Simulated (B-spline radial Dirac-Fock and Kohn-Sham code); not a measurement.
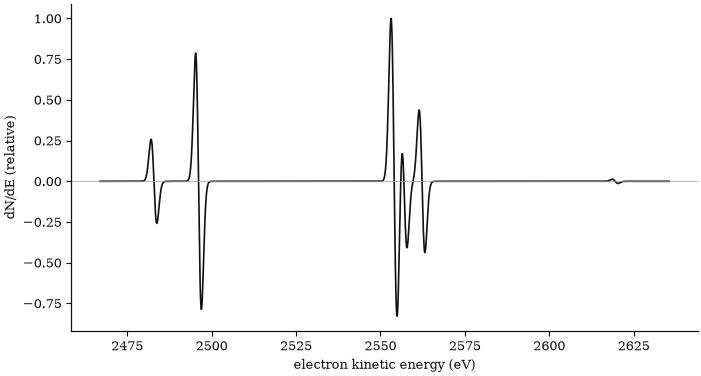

**Figure.** The Auger multiplet of an M4 hole with both final holes in N45, broadened by 2.0 eV full width and differentiated. Kinetic energies count from the vacuum level; very weak lines are left out. Lines are named by their largest jj component, which in light atoms can differ from the customary names. System: Es²⁺, configuration [Rn] 5f11. The calculation used Dirac–Fock ΔSCF energies in intermediate coupling of the two holes, Coulomb rates, valence shells as spectators (a B-spline radial atomic code).

The strongest line is M4-N4N5 J=4 at 2.5539 keV (29 % of the multiplet), followed by M4-N4N4 J=2 at 2.4961 keV (26 %), M4-N4N5 J=3 at 2.5623 keV (14 %), M4-N4N5 J=2 at 2.5570 keV (13 %). The lines shown span 2.483 keV to 2.619 keV.
